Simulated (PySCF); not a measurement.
# C3H6BFO: core binding energies at several levels of theory, part 2 of 4

PySCF 2.14.0. Atoms count from 0. Earlier steps stand in the parts before.

## 4. Core-electron binding energies: PBE0, X2C

What the job is given:

```
{"job": {"kind": "xps", "xc": "PBE0"}, "charge": 0, "multiplicity": 1}
B      2.480552     0.159716    -0.511854
C      1.303751    -0.538204     0.134249
F      1.446432    -1.676117     0.833236
C      0.048043    -0.020403     0.028837
O     -1.018401    -0.586584     0.564254
C     -2.248651     0.086460     0.417939
H      2.268383     1.178187    -1.128038
H      3.599797    -0.280635    -0.419234
H     -0.091434     0.909038    -0.535397
H     -3.033834    -0.601085     0.754620
H     -2.435162     0.357344    -0.634616
H     -2.276839     0.996755     1.039660
```

With the program's defaults for keys left out, this is: delta-SCF UKS PBE0, pcX-2 on the ionised atom, pcseg-1 elsewhere, spin-free X2C.

The program printed:

```text
ground state, core basis on atom 0 (B), 145 functions
  cycle   1  E = -317.50691187  |g| = 5.19e-01
  cycle   2  E = -317.45825015  |g| = 7.45e-01
  cycle   3  E = -317.56157401  |g| = 7.66e-02
  cycle   4  E = -317.56277235  |g| = 1.96e-02
  cycle   5  E = -317.56285499  |g| = 8.67e-03
  cycle   6  E = -317.56286730  |g| = 2.58e-03
  cycle   7  E = -317.56286800  |g| = 8.42e-04
  cycle   8  E = -317.56286865  |g| = 2.74e-04
  E(ground) = -317.56283214 Eh
hole in B 1s of atom 0
  cycle   1  E = -309.97778720  |g| = 1.16e+00
  cycle   2  E = -308.96647735  |g| = 1.65e+00
  cycle   3  E = -310.21991432  |g| = 5.88e-01
  cycle   4  E = -310.37538873  |g| = 2.94e-01
  cycle   5  E = -310.40565974  |g| = 1.12e-01
  cycle   6  E = -310.41175863  |g| = 3.03e-02
  cycle   7  E = -310.41274220  |g| = 1.60e-02
  cycle   8  E = -310.41336455  |g| = 1.16e-02
  cycle   9  E = -310.41398804  |g| = 9.66e-03
  cycle  10  E = -310.41488710  |g| = 7.55e-03
  cycle  11  E = -310.41490611  |g| = 4.52e-03
  cycle  12  E = -310.41491864  |g| = 2.23e-03
  cycle  13  E = -310.41494135  |g| = 6.15e-04
  cycle  14  E = -310.41494155  |g| = 1.65e-04
  E(ion) = -310.41493742 Eh   <S^2> = 1.0545   hole on atom = 1.000   binding energy = 194.504 eV
ground state, core basis on atom 1 (C), 145 functions
  cycle   1  E = -317.57581870  |g| = 6.13e-02
  cycle   2  E = -317.57576433  |g| = 2.94e-02
  cycle   3  E = -317.57581320  |g| = 2.56e-02
  cycle   4  E = -317.57593731  |g| = 4.12e-03
  cycle   5  E = -317.57594238  |g| = 6.90e-04
  cycle   6  E = -317.57594311  |g| = 2.14e-04
  E(ground) = -317.57591271 Eh
hole in C 1s of atom 1
  cycle   1  E = -306.29772130  |g| = 1.52e+00
  cycle   2  E = -305.54539683  |g| = 1.93e+00
  cycle   3  E = -306.78873752  |g| = 4.47e-01
  cycle   4  E = -306.82620177  |g| = 3.25e-01
  cycle   5  E = -306.86459477  |g| = 6.15e-02
  cycle   6  E = -306.86587801  |g| = 1.92e-02
  cycle   7  E = -306.86602243  |g| = 4.94e-03
  cycle   8  E = -306.86603917  |g| = 2.53e-03
  cycle   9  E = -306.86604708  |g| = 1.19e-03
  cycle  10  E = -306.86604960  |g| = 4.48e-04
  E(ion) = -306.86601794 Eh   <S^2> = 0.7710   hole on atom = 1.000   binding energy = 291.431 eV
ground state, core basis on atom 2 (F), 145 functions
  cycle   1  E = -317.62128134  |g| = 1.12e-01
  cycle   2  E = -317.62102860  |g| = 5.69e-02
  cycle   3  E = -317.62114778  |g| = 5.02e-02
  cycle   4  E = -317.62151657  |g| = 2.62e-03
  cycle   5  E = -317.62151808  |g| = 7.50e-04
  cycle   6  E = -317.62151833  |g| = 2.52e-04
  E(ground) = -317.62147695 Eh
hole in F 1s of atom 2
  cycle   1  E = -291.30083805  |g| = 2.60e+00
  cycle   2  E = -291.28563057  |g| = 2.07e+00
  cycle   3  E = -292.15432873  |g| = 3.66e-01
  cycle   4  E = -292.17249369  |g| = 2.73e-01
  cycle   5  E = -292.20792759  |g| = 4.78e-02
  cycle   6  E = -292.20870864  |g| = 2.30e-02
  cycle   7  E = -292.20890191  |g| = 3.90e-03
  cycle   8  E = -292.20891008  |g| = 9.80e-04
  cycle   9  E = -292.20891079  |g| = 3.83e-04
  E(ion) = -292.20877847 Eh   <S^2> = 0.7554   hole on atom = 1.000   binding energy = 691.515 eV
ground state, core basis on atom 3 (C), 145 functions
  cycle   1  E = -317.57309926  |g| = 8.23e-02
  cycle   2  E = -317.57221871  |g| = 9.13e-02
  cycle   3  E = -317.57362525  |g| = 2.06e-02
  cycle   4  E = -317.57369450  |g| = 8.96e-03
  cycle   5  E = -317.57371452  |g| = 6.87e-04
  cycle   6  E = -317.57371376  |g| = 2.87e-04
  E(ground) = -317.57378255 Eh
hole in C 1s of atom 3
  cycle   1  E = -306.26497770  |g| = 1.52e+00
  cycle   2  E = -305.47725396  |g| = 1.94e+00
  cycle   3  E = -306.74400908  |g| = 4.67e-01
  cycle   4  E = -306.79590329  |g| = 3.16e-01
  cycle   5  E = -306.83432282  |g| = 8.52e-02
  cycle   6  E = -306.83684953  |g| = 3.06e-02
  cycle   7  E = -306.83729376  |g| = 1.03e-02
  cycle   8  E = -306.83741656  |g| = 5.39e-03
  cycle   9  E = -306.83753715  |g| = 3.68e-03
  cycle  10  E = -306.83764675  |g| = 2.38e-03
  cycle  11  E = -306.83767295  |g| = 1.07e-03
  cycle  12  E = -306.83767525  |g| = 2.68e-04
  E(ion) = -306.83774617 Eh   <S^2> = 0.8248   hole on atom = 1.000   binding energy = 292.142 eV
ground state, core basis on atom 4 (O), 145 functions
  cycle   1  E = -317.59995450  |g| = 9.30e-02
  cycle   2  E = -317.59965538  |g| = 5.29e-02
  cycle   3  E = -317.59972076  |g| = 4.95e-02
  cycle   4  E = -317.60014803  |g| = 6.67e-03
  cycle   5  E = -317.60016021  |g| = 9.63e-04
  cycle   6  E = -317.60016101  |g| = 2.78e-04
  E(ground) = -317.60002962 Eh
hole in O 1s of atom 4
  cycle   1  E = -296.95807304  |g| = 2.24e+00
  cycle   2  E = -296.38827308  |g| = 2.25e+00
  cycle   3  E = -297.66107329  |g| = 5.18e-01
  cycle   4  E = -297.69842102  |g| = 4.22e-01
  cycle   5  E = -297.79058391  |g| = 4.86e-02
  cycle   6  E = -297.79122744  |g| = 2.34e-02
  cycle   7  E = -297.79141441  |g| = 5.34e-03
  cycle   8  E = -297.79142561  |g| = 1.25e-03
  cycle   9  E = -297.79142665  |g| = 4.50e-04
  E(ion) = -297.79127260 Eh   <S^2> = 0.7585   hole on atom = 1.000   binding energy = 539.024 eV
ground state, core basis on atom 5 (C), 145 functions
  cycle   1  E = -317.56984668  |g| = 7.69e-02
  cycle   2  E = -317.56893213  |g| = 8.64e-02
  cycle   3  E = -317.57017769  |g| = 2.65e-02
  cycle   4  E = -317.57030248  |g| = 9.60e-03
  cycle   5  E = -317.57032894  |g| = 9.26e-04
  cycle   6  E = -317.57032867  |g| = 1.86e-04
  E(ground) = -317.57028964 Eh
hole in C 1s of atom 5
  cycle   1  E = -306.27236537  |g| = 1.50e+00
  cycle   2  E = -303.75724246  |g| = 2.36e+00
  cycle   3  E = -306.18067505  |g| = 1.05e+00
  cycle   4  E = -306.75076032  |g| = 4.10e-01
  cycle   5  E = -306.81270746  |g| = 1.10e-01
  cycle   6  E = -306.81738671  |g| = 2.51e-02
  cycle   7  E = -306.81770939  |g| = 8.70e-03
  cycle   8  E = -306.81773939  |g| = 4.37e-03
  cycle   9  E = -306.81775037  |g| = 1.48e-03
  cycle  10  E = -306.81775254  |g| = 7.02e-04
  cycle  11  E = -306.81775314  |g| = 2.43e-04
  E(ion) = -306.81770711 Eh   <S^2> = 0.7648   hole on atom = 1.000   binding energy = 292.593 eV
```

It took 46 s on 1 thread of Arm Neoverse V1, shared host; peak memory 0.54 GiB.

The holes in one table. −ε is the ground-state orbital energy:

| hole | stands for | environment | ΔSCF (eV) | −ε (eV) | ⟨S²⟩ |
| --- | --- | --- | --- | --- | --- |
| B1s on B0 | B0 | boron bonded to C, 2 H | 194.50 (doubtful) | 184.3 | 1.055 |
| C1s on C1 | C1 | β carbon of an enol-ether or enamine type C=C bonded to F | 291.43 | 279.9 | 0.771 |
| F1s on F2 | F2 | vinylic fluorine | 691.51 | 674.4 | 0.755 |
| C1s on C3 | C3 | alkene carbon bearing oxygen | 292.14 | 280.8 | 0.825 |
| O1s on O4 | O4 | ether oxygen | 539.02 | 524.9 | 0.758 |
| C1s on C5 | C5 | methyl carbon bonded to O | 292.59 | 280.5 | 0.765 |

Doubtful: the ion did not converge, its hole moved, or its ⟨S²⟩ is well above 0.75.

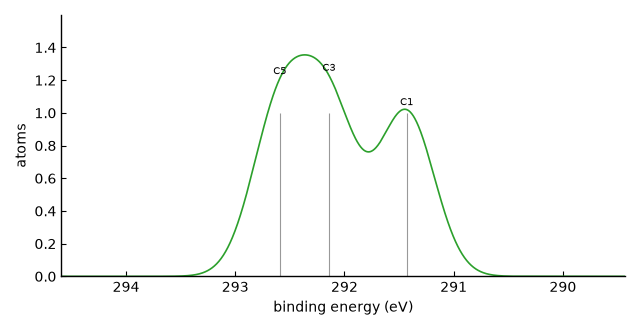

The C1s photoelectron lines, weighted by the number of atoms. Lines are broadened to a width of 0.60 eV (Gaussian).

## 5. Core-electron binding energies: PBE, X2C

Settings changed since step 4:

```diff
@@ -1,2 +1,2 @@
-{"job": {"kind": "xps", "xc": "PBE0"}, "charge": 0, "multiplicity": 1}
+{"job": {"kind": "xps", "xc": "PBE"}, "charge": 0, "multiplicity": 1}
 B      2.480552     0.159716    -0.511854
```

Level: delta-SCF UKS PBE, pcX-2 on the ionised atom, pcseg-1 elsewhere, spin-free X2C.

The program printed:

```text
ground state, core basis on atom 0 (B), 145 functions
  cycle   1  E = -317.48039652  |g| = 5.63e-01
  cycle   2  E = -317.32823908  |g| = 1.04e+00
  cycle   3  E = -317.54372442  |g| = 1.94e-01
  cycle   4  E = -317.55118818  |g| = 9.02e-02
  cycle   5  E = -317.55255133  |g| = 4.75e-02
  cycle   6  E = -317.55316838  |g| = 9.42e-03
  cycle   7  E = -317.55318978  |g| = 3.77e-03
  cycle   8  E = -317.55319369  |g| = 3.61e-04
  E(ground) = -317.55313024 Eh
hole in B 1s of atom 0
  cycle   1  E = -309.98375201  |g| = 1.17e+00
  cycle   2  E = -308.30276191  |g| = 2.00e+00
  cycle   3  E = -310.13241391  |g| = 7.36e-01
  cycle   4  E = -310.28001236  |g| = 5.57e-01
  cycle   5  E = -310.40584649  |g| = 1.94e-01
  cycle   6  E = -310.41986780  |g| = 8.39e-02
  cycle   7  E = -310.42305255  |g| = 3.48e-02
  cycle   8  E = -310.42377033  |g| = 1.32e-02
  cycle   9  E = -310.42388602  |g| = 9.05e-03
  cycle  10  E = -310.42399706  |g| = 3.82e-03
  cycle  11  E = -310.42403553  |g| = 8.72e-04
  cycle  12  E = -310.42403566  |g| = 6.71e-04
  cycle  13  E = -310.42403566  |g| = 1.93e-04
  E(ion) = -310.42401094 Eh   <S^2> = 0.9245   hole on atom = 1.000   binding energy = 193.993 eV
ground state, core basis on atom 1 (C), 145 functions
  cycle   1  E = -317.56500919  |g| = 7.64e-02
  cycle   2  E = -317.56454421  |g| = 5.54e-02
  cycle   3  E = -317.56453198  |g| = 5.51e-02
  cycle   4  E = -317.56506811  |g| = 2.07e-02
  cycle   5  E = -317.56517918  |g| = 2.48e-03
  cycle   6  E = -317.56518112  |g| = 8.22e-04
  cycle   7  E = -317.56518139  |g| = 1.38e-04
  E(ground) = -317.56513547 Eh
hole in C 1s of atom 1
  cycle   1  E = -306.30170067  |g| = 1.53e+00
  cycle   2  E = -303.06140233  |g| = 2.91e+00
  cycle   3  E = -306.48899844  |g| = 9.15e-01
  cycle   4  E = -306.71291197  |g| = 6.39e-01
  cycle   5  E = -306.86077294  |g| = 1.43e-01
  cycle   6  E = -306.86869223  |g| = 6.20e-02
  cycle   7  E = -306.87018809  |g| = 2.24e-02
  cycle   8  E = -306.87032194  |g| = 1.10e-02
  cycle   9  E = -306.87036886  |g| = 2.05e-03
  cycle  10  E = -306.87037183  |g| = 8.16e-04
  cycle  11  E = -306.87037123  |g| = 2.73e-04
  E(ion) = -306.87032250 Eh   <S^2> = 0.7656   hole on atom = 1.000   binding energy = 291.021 eV
ground state, core basis on atom 2 (F), 145 functions
  cycle   1  E = -317.61024672  |g| = 1.40e-01
  cycle   2  E = -317.60904983  |g| = 9.93e-02
  cycle   3  E = -317.60897663  |g| = 9.93e-02
  cycle   4  E = -317.61045692  |g| = 2.16e-02
  cycle   5  E = -317.61059255  |g| = 2.72e-03
  cycle   6  E = -317.61059445  |g| = 1.27e-03
  cycle   7  E = -317.61059395  |g| = 1.50e-04
  E(ground) = -317.61053078 Eh
hole in F 1s of atom 2
  cycle   1  E = -291.29340415  |g| = 2.61e+00
  cycle   2  E = -290.36185580  |g| = 2.64e+00
  cycle   3  E = -291.85710843  |g| = 7.84e-01
  cycle   4  E = -292.02826089  |g| = 6.01e-01
  cycle   5  E = -292.18311865  |g| = 2.15e-01
  cycle   6  E = -292.19989283  |g| = 1.16e-01
  cycle   7  E = -292.20550292  |g| = 1.84e-02
  cycle   8  E = -292.20567029  |g| = 6.83e-03
  cycle   9  E = -292.20569481  |g| = 2.46e-03
  cycle  10  E = -292.20569786  |g| = 4.63e-04
  E(ion) = -292.20551547 Eh   <S^2> = 0.7544   hole on atom = 1.000   binding energy = 691.306 eV
ground state, core basis on atom 3 (C), 145 functions
  cycle   1  E = -317.56251315  |g| = 8.87e-02
  cycle   2  E = -317.55986192  |g| = 1.21e-01
  cycle   3  E = -317.56222695  |g| = 5.51e-02
  cycle   4  E = -317.56262449  |g| = 4.17e-02
  cycle   5  E = -317.56306429  |g| = 2.76e-03
  cycle   6  E = -317.56306658  |g| = 9.68e-04
  cycle   7  E = -317.56306499  |g| = 1.34e-04
  E(ground) = -317.56312740 Eh
hole in C 1s of atom 3
  cycle   1  E = -306.27394081  |g| = 1.53e+00
  cycle   2  E = -303.95486681  |g| = 2.73e+00
  cycle   3  E = -306.34523102  |g| = 9.74e-01
  cycle   4  E = -306.52815447  |g| = 8.38e-01
  cycle   5  E = -306.82907376  |g| = 2.05e-01
  cycle   6  E = -306.83493409  |g| = 1.70e-01
  cycle   7  E = -306.84492339  |g| = 4.84e-02
  cycle   8  E = -306.84651541  |g| = 1.12e-02
  cycle   9  E = -306.84657000  |g| = 3.46e-03
  cycle  10  E = -306.84657963  |g| = 1.19e-03
  cycle  11  E = -306.84658284  |g| = 5.49e-04
  cycle  12  E = -306.84658261  |g| = 1.55e-04
  E(ion) = -306.84663952 Eh   <S^2> = 0.7778   hole on atom = 1.000   binding energy = 291.610 eV
ground state, core basis on atom 4 (O), 145 functions
  cycle   1  E = -317.58857889  |g| = 1.17e-01
  cycle   2  E = -317.58664804  |g| = 1.06e-01
  cycle   3  E = -317.58618128  |g| = 1.12e-01
  cycle   4  E = -317.58861036  |g| = 3.14e-02
  cycle   5  E = -317.58890427  |g| = 3.07e-03
  cycle   6  E = -317.58890611  |g| = 1.25e-03
  cycle   7  E = -317.58890546  |g| = 2.57e-04
  E(ground) = -317.58871765 Eh
hole in O 1s of atom 4
  cycle   1  E = -296.95268562  |g| = 2.26e+00
  cycle   2  E = -291.93387857  |g| = 3.55e+00
  cycle   3  E = -294.16078043  |g| = 1.78e+00
  cycle   4  E = -297.09272116  |g| = 1.02e+00
  cycle   5  E = -297.75922292  |g| = 2.31e-01
  cycle   6  E = -297.76372685  |g| = 2.24e-01
  cycle   7  E = -297.78723641  |g| = 4.83e-02
  cycle   8  E = -297.78820417  |g| = 1.37e-02
  cycle   9  E = -297.78831145  |g| = 3.01e-03
  cycle  10  E = -297.78831447  |g| = 2.13e-03
  cycle  11  E = -297.78831560  |g| = 5.91e-04
  cycle  12  E = -297.78831589  |g| = 1.43e-04
  E(ion) = -297.78809123 Eh   <S^2> = 0.7568   hole on atom = 1.000   binding energy = 538.802 eV
ground state, core basis on atom 5 (C), 145 functions
  cycle   1  E = -317.55969405  |g| = 8.91e-02
  cycle   2  E = -317.55675955  |g| = 1.31e-01
  cycle   3  E = -317.55925300  |g| = 6.11e-02
  cycle   4  E = -317.55986656  |g| = 3.38e-02
  cycle   5  E = -317.56022374  |g| = 3.93e-03
  cycle   6  E = -317.56022782  |g| = 7.11e-04
  cycle   7  E = -317.56022670  |g| = 3.26e-04
  E(ground) = -317.56015305 Eh
hole in C 1s of atom 5
  cycle   1  E = -306.27498271  |g| = 1.51e+00
  cycle   2  E = -300.10659468  |g| = 3.28e+00
  cycle   3  E = -305.51457208  |g| = 1.46e+00
  cycle   4  E = -306.59735834  |g| = 7.46e-01
  cycle   5  E = -306.78824717  |g| = 2.74e-01
  cycle   6  E = -306.82048413  |g| = 7.26e-02
  cycle   7  E = -306.82224128  |g| = 4.00e-02
  cycle   8  E = -306.82285149  |g| = 1.24e-02
  cycle   9  E = -306.82291709  |g| = 4.10e-03
  cycle  10  E = -306.82292446  |g| = 1.93e-03
  cycle  11  E = -306.82292662  |g| = 6.46e-04
  cycle  12  E = -306.82292667  |g| = 3.60e-04
  E(ion) = -306.82284125 Eh   <S^2> = 0.7621   hole on atom = 1.000   binding energy = 292.177 eV
```

Wall time 25 s (1 thread of Arm Neoverse V1, shared host); peak memory 0.54 GiB.

Binding energies by hole, beside the orbital energy of the ground state; the difference holds orbital relaxation and, for a density functional, its self-interaction error:

| hole | stands for | environment | ΔSCF (eV) | −ε (eV) | ⟨S²⟩ |
| --- | --- | --- | --- | --- | --- |
| B1s on B0 | B0 | boron bonded to C, 2 H | 193.99 (doubtful) | 176.6 | 0.925 |
| C1s on C1 | C1 | β carbon of an enol-ether or enamine type C=C bonded to F | 291.02 | 270.6 | 0.766 |
| F1s on F2 | F2 | vinylic fluorine | 691.31 | 660.5 | 0.754 |
| C1s on C3 | C3 | alkene carbon bearing oxygen | 291.61 | 271.3 | 0.778 |
| O1s on O4 | O4 | ether oxygen | 538.80 | 512.5 | 0.757 |
| C1s on C5 | C5 | methyl carbon bonded to O | 292.18 | 271.2 | 0.762 |

Doubtful: the ion did not converge, its hole moved, or its ⟨S²⟩ is well above 0.75.

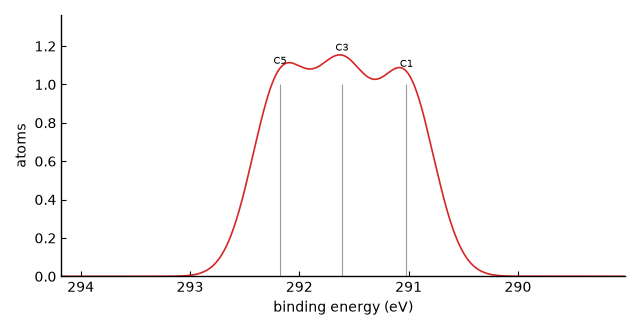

The C1s photoelectron lines, weighted by the number of atoms. Lines are broadened to a width of 0.60 eV (Gaussian).

(Part 2 of 4 ends here.)
